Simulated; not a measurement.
**Run report: ScSi₂, density-of-states calculation (part 1 of 2)**

ScSi₂ (3 atoms in the cell), computed with DFT LC-wPBE, scalar-relativistic, plane waves, PAW, no spin polarisation.

Figures and captions count atoms from 1; the log counts them from 0 in places.

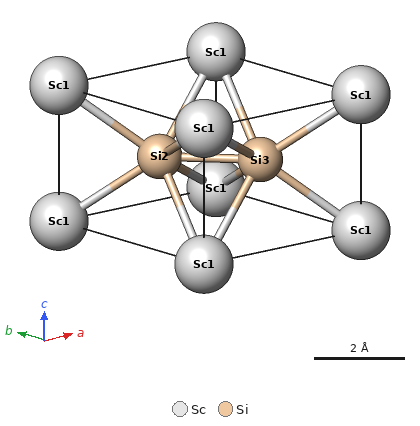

Figure 1. The input geometry (ball-and-stick view of the cell of the calculation, seen at an oblique angle; atoms are numbered from 1 in the order of the input). An atom can appear more than once, as a periodic image. Near neighbours in the periodic cell (some may lie outside the picture): Sc has 12 Si at 2.82 Å; Si has 6 Sc at 2.82 Å and 3 Si at 2.26 Å.

Input file:
```yaml
crystal:
  lattice:
    - [3.9133394356, 0.0, 0.0]
    - [-1.9566697178, 3.3890513648, 0.0]
    - [0.0, 0.0, 3.385151496]
  atoms:
    - { symbol: Sc, position: [0.0, 0.0, 0.0] }
    - { symbol: Si, position: [0.3333333333, 0.6666666667, 0.5] }
    - { symbol: Si, position: [0.6666666667, 0.3333333333, 0.5] }
basis:
  ecutwfc: 420
  ecutrho_ratio: 4
kpoints:
  mp_grid: { grid: [6, 6, 6] }
hamiltonian:
  xc: lc_wpbe
scf:
  occupations: { method: gaussian, width: 0.05 }
  n_extra_bands: 10
output:
  forces: true
  stress: true
  eigenvalues: true
  populations: true
  dos: { projected: true, de: 0.02 }
  write_density: true
  write_potential: true
  elf: true
  volumetric_format: npy
```

Launched with:
```bash
dft run input.yaml --threads 4 --pin off --max-ram 8192MiB --backend cpu --events-out ev --progress --plain --runs-dir out
```

Log:
```
Warning: output.stress: scf.convergence.dr2_threshold = 1e-7 eV (the SCF's general default) is looser than the 3e-10 eV advised for a printed stress (1e-10 eV for each atom of the cell: 3). What an SCF threshold leaves in a stress goes as its square root, and in the free energy as the threshold itself, and one threshold admits the most on a small cell: of the crystals measured, under no hybrid functional and no lock of the moments, on runs that ended without the residual-converged pass, on stresses that held no estimate of that error, the worst erred by over 100 MPa in a component at 1e-7 eV an atom and by under 5 at 1e-10. Set scf.convergence.dr2_threshold to 3e-10 eV or tighter. The threshold is an SCF's pass mark: one that does not reach it within its budget of iterations ends unconverged, or closes short of it on a stop that the run arms, and scf.convergence.dr2_threshold's page says what that costs each kind of run
Warning: output.stress: scf.exx.energy_threshold = 1e-6 eV is looser than the 3e-8 eV advised for a stress under a hybrid functional (1e-8 eV for each atom of the cell: 3). Every SCF of the exchange loop can meet its threshold on dr2 while the loop round them stops early: no threshold on dr2 bounds what that leaves in the stress. Set scf.exx.energy_threshold to 3e-8 eV or tighter. The threshold is the loop's pass mark: a loop that does not reach it within its budget of cycles ends unconverged, and scf.exx.energy_threshold's page has the law
scf.n_extra_bands = 10 over 10 filled bands (N_el = 19.0): the run solves 20 bands
Engine: dft, aarch64-unknown-linux-gnu
Pseudopotentials: kind: paw
Pseudopotential: Sc, paw, valence charge 11, recommended cutoff 420 eV (normal), Sc.paw
Pseudopotential: Si, paw, valence charge 4, recommended cutoff 420 eV (normal), Si.paw
Functional definition: LC-wPBE
  parameter omega = 0.4/bohr
  exchange = pbe_x_sr(omega) + exact_x_lr(omega)
  correlation = pbe_c
Crystal: 3 atoms, lattice volume = 44.896 Å³
Basis set: ecut = 420 eV, 935 PW (Γ), exchange–correlation on 54×54×48 points (8 copies of the dense FFT grid, shifted against one another)
Bands: 20, of which v1, the nominal top of the filled ones, is band 10 counted from 1 (9 counted from 0)
Symmetry: 24 space group operations
Space group: P6/mmm (ITA 191), of the structure as read, at distance tolerance 3.6e-5 Å
k-points: 28 of 216
Non-local potential: Sc, projectors of the file, l = 0: 3, l = 1: 2, l = 2: 3, l = 3: 1
Non-local potential: Si, projectors of the file, l = 0: 2, l = 1: 2, l = 2: 2
PAW form: soft (Blöchl's): semilocal exchange-correlation on the pseudo side does not see the compensation charge
PAW frozen core: Sc, regenerated for the run's functional, and the local potential with it (the file was generated under x = pbe(κ = 0.804, μ = 0.2195149727645171), c = pbe(β = 0.06672455060314922))
PAW frozen core: Si, regenerated for the run's functional, and the local potential with it (the file was generated under x = pbe(κ = 0.804, μ = 0.2195149727645171), c = pbe(β = 0.06672455060314922))
PAW one-centre angular grid: Sc, 590 points (default); XC on 64 Gauss nodes
PAW one-centre angular grid: Si, 110 points (default); XC on 64 Gauss nodes
Initial density: superposition of atomic densities (neutral atoms: chi_scale 0, normalization atom), corrected by the library's trained network
Initial wavefunctions: pseudopotential atomic-orbital guess
Functional: x = pbe(κ = 0.804, μ = 0.2195149727645171), c = pbe(β = 0.06672455060314922), warm-up for x = pbe(κ = 0.804, μ = 0.2195149727645171) + 1 (exact − pbe) at long range (ω = 0.7558904498503081 Å⁻¹), c = pbe(β = 0.06672455060314922)
SCF iter   1: F=—  HF=-3408.311094 eV  |F-HF|=—  |Δ(HF+E_count)|=         —  Δρ=3.83e-3  dr2=7.89e-3  ethr=1.77e-3  ⟨swp⟩=7.0  Hψ=2503  notcnv=0
preconditioner: auto → none  [metal: Δε(μ)=0.048 eV  Ē_g=10.252 eV  σ=0.050 eV  W_gap=0.50  n_scr=8 (ndim 8)  ℏωp=18.4 eV  f_vac=0.000  D(μ)=1.30/eV (n_scr^D=8)  sad-step TF]
SCF iter   2: F=—  HF=-3408.310592 eV  |F-HF|=—  |Δ(HF+E_count)|=   5.02e-4  Δρ=2.60e-3  dr2=4.12e-3  ethr=4.15e-5  ⟨swp⟩=3.8  Hψ=1034  notcnv=0  defer=18
iter 3 solved again at ethr=9.13e-8 eV; its pass at ethr=2.17e-5 eV (dr2=1.73e-5 eV) is discarded
SCF iter   3: F=—  HF=-3408.309753 eV  |F-HF|=—  |Δ(HF+E_count)|=   8.39e-4  Δρ=2.33e-4  dr2=1.66e-5  ethr=9.13e-8  ⟨swp⟩=3.7  Hψ=2173  notcnv=0  defer=2
SCF iter   4: F=—  HF=-3408.309759 eV  |F-HF|=—  |Δ(HF+E_count)|=   5.48e-6  Δρ=2.84e-5  dr2=2.06e-7  ethr=8.71e-8  ⟨swp⟩=2.5  Hψ=857  notcnv=0  defer=2
SCF iter   5: F=—  HF=-3408.309759 eV  |F-HF|=—  |Δ(HF+E_count)|=   6.67e-8  Δρ=3.84e-6  dr2=6.04e-9  ethr=1.08e-9  ⟨swp⟩=4.0  Hψ=1175  notcnv=0
SCF iter   6: F=-3408.309759 eV  HF=-3408.309759 eV  |F-HF|=1.63e-10  |Δ(HF+E_count)|=  5.13e-10  Δρ=7.87e-7  dr2=3.67e-10  ethr=3.18e-11  ⟨swp⟩=3.0  Hψ=976  notcnv=0
SCF 1 converged in 6 iterations: F = -3408.309759 eV  dr2 = 3.67e-10
  greatest PAW one-centre occupation: 0.998 electrons in one spin orbital (limit 2), on the Sc atom at site 0 (counted from 0), in its partial waves of l = 0
Initial density: handed on by an earlier stage of this run
Initial wavefunctions: those handed on with the density
Functional: x = pbe(κ = 0.804, μ = 0.2195149727645171) + 1 (exact − pbe) at long range (ω = 0.7558904498503081 Å⁻¹), c = pbe(β = 0.06672455060314922)
Exchange kernel: α = 0.0000 at short range, 1.0000 at long range (ω = 0.7559 Å⁻¹), several ranges, Wigner–Seitz truncation, v(0) = 15577.2044 eV·Å³, q-mesh 6×6×6, nearest image of the exchange supercell L = 20.31 Å, pair-density grid 24×24×20, without the augmentation charges, whose exchange is taken in its separable form by FFT convolution over the k-point mesh (sized by the pseudopotential files, none under that of scf.exx.ecutfock_ratio: 2, 24×24×24 at the most), smooth part of the exact exchange by density-matrix convolution
Frozen-core exchange: fock
iter 1 solved again at ethr=6.68e-4 eV; its pass at ethr=1.00e-1 eV (dr2=1.27e-1 eV) is discarded
SCF iter   1: F=—  HF=-3410.688369 eV  |F-HF|=—  |Δ(HF+E_count)|=         —  Δρ=1.38e-2  dr2=2.01e-1  ethr=6.68e-4  ⟨swp⟩=4.2  Hψ=2561  notcnv=0
preconditioner: auto → none  [insulator: Δε(μ)=0.505 eV  Ē_g=16.930 eV  σ=0.050 eV  W_gap=0.61  n_scr=8 (ndim 8)  ℏωp=17.9 eV  f_vac=0.000  D(μ)=0.33/eV (n_scr^D=0)]
SCF iter   2: F=—  HF=-3410.637350 eV  |F-HF|=—  |Δ(HF+E_count)|=   5.10e-2  Δρ=3.88e-3  dr2=6.31e-2  ethr=6.68e-4  ⟨swp⟩=4.0  Hψ=1599  notcnv=0
SCF iter   3: F=—  HF=-3410.634468 eV  |F-HF|=—  |Δ(HF+E_count)|=   2.88e-3  Δρ=1.51e-3  dr2=5.82e-2  ethr=3.71e-5  ⟨swp⟩=3.0  Hψ=1193  notcnv=0
SCF iter   4: F=—  HF=-3410.634055 eV  |F-HF|=—  |Δ(HF+E_count)|=   4.13e-4  Δρ=2.71e-4  dr2=5.69e-2  ethr=4.66e-6  ⟨swp⟩=2.8  Hψ=875  notcnv=0
SCF iter   5: F=—  HF=-3410.634048 eV  |F-HF|=—  |Δ(HF+E_count)|=   7.21e-6  Δρ=2.97e-5  dr2=2.30e-7  ethr=1.26e-7  ⟨swp⟩=3.7  Hψ=1044  notcnv=0
SCF iter   6: F=-3410.634048 eV  HF=-3410.634048 eV  |F-HF|=5.98e-7  |Δ(HF+E_count)|=   3.98e-8  Δρ=5.49e-6  dr2=3.41e-9  ethr=1.21e-9  ⟨swp⟩=4.2  Hψ=1584  notcnv=0  defer=2
SCF 2 converged in 6 iterations: F = -3410.634048 eV  dr2 = 3.41e-9
hybrid outer 1: dexx = +5.006e-2 eV, tail = 4.20e-2 eV
Exchange kernel: α = 0.0000 at short range, 1.0000 at long range (ω = 0.7559 Å⁻¹), several ranges, Wigner–Seitz truncation, v(0) = 15577.2044 eV·Å³, q-mesh 6×6×6, nearest image of the exchange supercell L = 20.31 Å, pair-density grid 24×24×20, without the augmentation charges, whose exchange is taken in its separable form by FFT convolution over the k-point mesh (sized by the pseudopotential files, none under that of scf.exx.ecutfock_ratio: 2, 24×24×24 at the most), smooth part of the exact exchange by density-matrix convolution
Frozen-core exchange: fock
SCF iter   1: F=—  HF=-3410.699931 eV  |F-HF|=—  |Δ(HF+E_count)|=         —  Δρ=2.68e-3  dr2=7.99e-3  ethr=1.11e-3  ⟨swp⟩=2.2  Hψ=1127  notcnv=0
preconditioner: auto → none  [insulator: Δε(μ)=0.853 eV  Ē_g=17.039 eV  σ=0.050 eV  W_gap=0.84  n_scr=8 (ndim 8)  ℏωp=18.2 eV  f_vac=0.000  D(μ)=0.41/eV (n_scr^D=0)]
SCF iter   2: F=—  HF=-3410.697916 eV  |F-HF|=—  |Δ(HF+E_count)|=   2.01e-3  Δρ=2.83e-4  dr2=2.03e-3  ethr=2.76e-5  ⟨swp⟩=3.0  Hψ=1197  notcnv=0
SCF iter   3: F=—  HF=-3410.697912 eV  |F-HF|=—  |Δ(HF+E_count)|=   4.13e-6  Δρ=4.87e-5  dr2=1.98e-3  ethr=1.29e-7  ⟨swp⟩=3.8  Hψ=1118  notcnv=0
SCF iter   4: F=—  HF=-3410.697912 eV  |F-HF|=—  |Δ(HF+E_count)|=   3.97e-7  Δρ=1.42e-5  dr2=9.23e-8  ethr=4.58e-9  ⟨swp⟩=3.6  Hψ=1339  notcnv=0  defer=8
SCF iter   5: F=-3410.697912 eV  HF=-3410.697912 eV  |F-HF|=5.48e-10  |Δ(HF+E_count)|=   3.31e-8  Δρ=2.58e-6  dr2=1.30e-9  ethr=4.86e-10  ⟨swp⟩=3.0  Hψ=1089  notcnv=0  defer=7
SCF 3 converged in 5 iterations: F = -3410.697912 eV  dr2 = 1.30e-9
  Residual-converged pass: ⟨swp⟩=3.0  Hψ=1051  notcnv=0  max |occ|·‖R‖ = 2.2e-6 eV (tolerance 2.4e-6 eV)  dr2=1.25e-9  dr2_onsite=2.86e-9  max |Δocc| = 2.4e-12
hybrid outer 2: dexx = +4.316e-3 eV, tail = 4.13e-3 eV, Δε = 1.71e-1 eV (about 7.59e-2 eV left of the loop's levels)
Exchange kernel: α = 0.0000 at short range, 1.0000 at long range (ω = 0.7559 Å⁻¹), several ranges, Wigner–Seitz truncation, v(0) = 15577.2044 eV·Å³, q-mesh 6×6×6, nearest image of the exchange supercell L = 20.31 Å, pair-density grid 24×24×20, without the augmentation charges, whose exchange is taken in its separable form by FFT convolution over the k-point mesh (sized by the pseudopotential files, none under that of scf.exx.ecutfock_ratio: 2, 24×24×24 at the most), smooth part of the exact exchange by density-matrix convolution
Frozen-core exchange: fock
SCF iter   1: F=—  HF=-3410.703795 eV  |F-HF|=—  |Δ(HF+E_count)|=         —  Δρ=7.15e-4  dr2=6.87e-4  ethr=1.09e-4  ⟨swp⟩=2.2  Hψ=1125  notcnv=0
preconditioner: auto → none  [insulator: Δε(μ)=0.832 eV  Ē_g=16.774 eV  σ=0.050 eV  W_gap=0.84  n_scr=8 (ndim 8)  ℏωp=17.9 eV  f_vac=0.000  D(μ)=0.40/eV (n_scr^D=0)]
SCF iter   2: F=—  HF=-3410.703649 eV  |F-HF|=—  |Δ(HF+E_count)|=   1.46e-4  Δρ=3.46e-5  dr2=2.39e-4  ethr=2.00e-6  ⟨swp⟩=3.1  Hψ=913  notcnv=0
SCF iter   3: F=-3410.704302 eV  HF=-3410.704331 eV  |F-HF|=2.93e-5  |Δ(HF+E_count)|=   6.82e-4  Δρ=2.19e-4  dr2=8.04e-5  ethr=2.02e-9  ⟨swp⟩=5.0  Hψ=1940  notcnv=0
SCF 4 stopped early in 3 iterations: F = -3410.704302 eV  dr2 = 8.04e-5
hybrid outer 3: dexx = +9.516e-4 eV, tail = 8.62e-4 eV, Δε = 5.88e-2 eV (about 1.41e-2 eV left of the loop's levels)
Exchange kernel: α = 0.0000 at short range, 1.0000 at long range (ω = 0.7559 Å⁻¹), several ranges, Wigner–Seitz truncation, v(0) = 15577.2044 eV·Å³, q-mesh 6×6×6, nearest image of the exchange supercell L = 20.31 Å, pair-density grid 24×24×20, without the augmentation charges, whose exchange is taken in its separable form by FFT convolution over the k-point mesh (sized by the pseudopotential files, none under that of scf.exx.ecutfock_ratio: 2, 24×24×24 at the most), smooth part of the exact exchange by density-matrix convolution
Frozen-core exchange: fock
SCF iter   1: F=—  HF=-3410.703422 eV  |F-HF|=—  |Δ(HF+E_count)|=         —  Δρ=1.29e-4  dr2=1.62e-4  ethr=4.33e-6  ⟨swp⟩=2.2  Hψ=1125  notcnv=0
preconditioner: auto → none  [insulator: Δε(μ)=0.833 eV  Ē_g=17.003 eV  σ=0.050 eV  W_gap=0.84  n_scr=8 (ndim 8)  ℏωp=18.2 eV  f_vac=0.000  D(μ)=0.41/eV (n_scr^D=0)]
SCF iter   2: F=—  HF=-3410.703417 eV  |F-HF|=—  |Δ(HF+E_count)|=   4.64e-6  Δρ=3.14e-5  dr2=1.37e-4  ethr=6.19e-8  ⟨swp⟩=2.8  Hψ=873  notcnv=0
SCF iter   3: F=—  HF=-3410.704453 eV  |F-HF|=—  |Δ(HF+E_count)|=   1.04e-3  Δρ=8.97e-5  dr2=3.56e-3  ethr=1.55e-9  ⟨swp⟩=4.1  Hψ=1451  notcnv=0  defer=1
SCF iter   4: F=—  HF=-3410.704450 eV  |F-HF|=—  |Δ(HF+E_count)|=   2.45e-6  Δρ=1.71e-5  dr2=1.55e-7  ethr=1.55e-9  ⟨swp⟩=3.9  Hψ=1172  notcnv=0
SCF iter   5: F=-3410.704450 eV  HF=-3410.704450 eV  |F-HF|=1.49e-9  |Δ(HF+E_count)|=   6.44e-8  Δρ=2.95e-6  dr2=2.29e-9  ethr=8.17e-10  ⟨swp⟩=2.3  Hψ=883  notcnv=0
SCF 5 converged in 5 iterations: F = -3410.704450 eV  dr2 = 2.29e-9
  Residual-converged pass: ⟨swp⟩=3.1  Hψ=1034  notcnv=0  max |occ|·‖R‖ = 2.3e-6 eV (tolerance 2.4e-6 eV)  dr2=2.32e-9  dr2_onsite=4.70e-10  max |Δocc| = 1.4e-10
hybrid outer 4: dexx = +4.076e-4 eV, tail = 2.02e-2 eV, Δε = 4.21e-2 eV (about 7.07e-1 eV left of the loop's levels)
Exchange kernel: α = 0.0000 at short range, 1.0000 at long range (ω = 0.7559 Å⁻¹), several ranges, Wigner–Seitz truncation, v(0) = 15577.2044 eV·Å³, q-mesh 6×6×6, nearest image of the exchange supercell L = 20.31 Å, pair-density grid 24×24×20, without the augmentation charges, whose exchange is taken in its separable form by FFT convolution over the k-point mesh (sized by the pseudopotential files, none under that of scf.exx.ecutfock_ratio: 2, 24×24×24 at the most), smooth part of the exact exchange by density-matrix convolution
Frozen-core exchange: fock
```

Cost: the LC-wPBE single point behind this (3 atoms in its input) took 24 s on 4 threads of Arm Neoverse V2, with a peak memory of 1.8 GiB. The host was shared with other jobs. The program was a development build.
